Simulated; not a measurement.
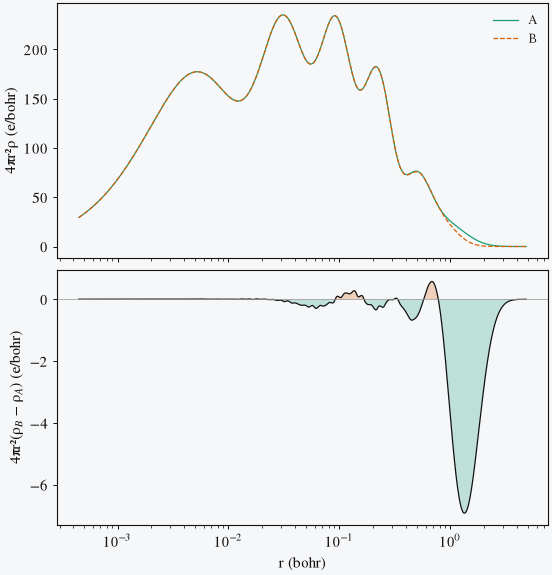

Two charge states of copernicium were computed: Cn¹²⁺ in [Xe] 4f14 5d10 5f14 6s2 6p5 6d1 (high spin); Cn⁵⁺ in [Rn] 5f14 6d7 (high spin). The calculation used the in-house radial solver at this level: scalar-relativistic Kohn-Sham, r2SCAN, spin-polarised, spherical densities, finite nucleus.

The plot shows both radial densities and the radial density of run B less that of run A; on the logarithmic r axis, areas aren't charges.

### Assign A and B and describe the change of the density.

A is Cn⁵⁺ in [Rn] 5f14 6d7 (high spin); B is Cn¹²⁺ in [Xe] 4f14 5d10 5f14 6s2 6p5 6d1 (high spin). B holds hardly more charge than A anywhere and 7.1 electrons fewer where it is negative (most at r = 1.3 bohr), a net change of −7. The energy of B less that of A is 899.7 eV.

Timing: two timed runs behind this took 0.32 s of wall time each, on one thread (processor not recorded).
